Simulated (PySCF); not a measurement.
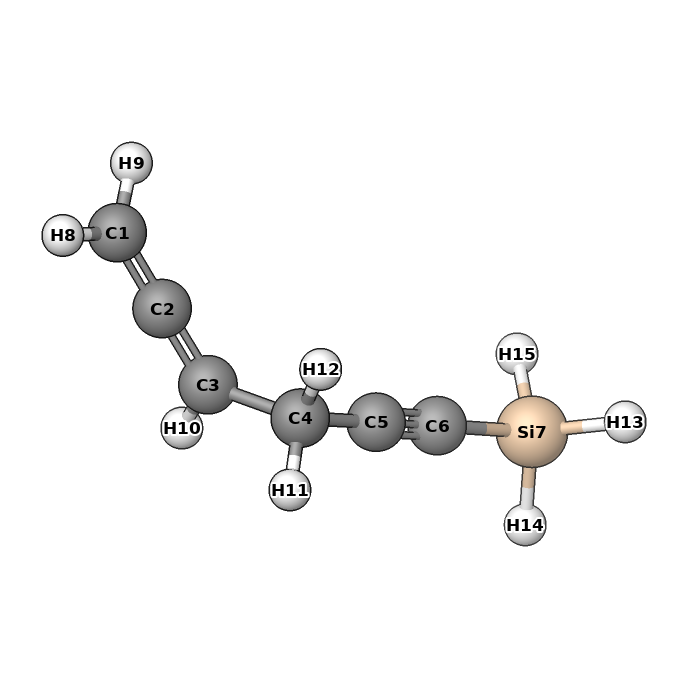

Computed geometry: GFN2-xTB optimisation. No frequency run is at hand to confirm it as a minimum. Method: B3LYP/pcJ-1 indirect spin-spin coupling, non-relativistic, gas phase (PySCF 2.14.0). Isotopes: 13C, 1H, 29Si.

Give the spin–spin coupling constants of these pairs, with the number of bonds between them: C6/Si7, Si7/H15, Si7/H14, Si7/H13, C5/Si7, C4/Si7.

| pair | bonds apart | J (Hz) |
| --- | --- | --- |
| C6, Si7 | 1 | −97.5 |
| Si7, H15 | 1 | −227.8 |
| Si7, H14 | 1 | −226.4 |
| Si7, H13 | 1 | −228.2 |
| C5, Si7 | 2 | −19.9 |
| C4, Si7 | 3 | −1.9 |

The geometry is semi-empirical. Around Si such bond lengths and angles can be off by a tenth of an ångström or more and by several degrees, and values that hang on the shape move with them.

Cost: the B3LYP/pcJ-1 indirect spin-spin coupling run behind this (15 atoms in its input) took 2.1 min of wall time on one thread of Arm Neoverse N1, with a peak memory of 1.1 GiB. The host was shared with other jobs.
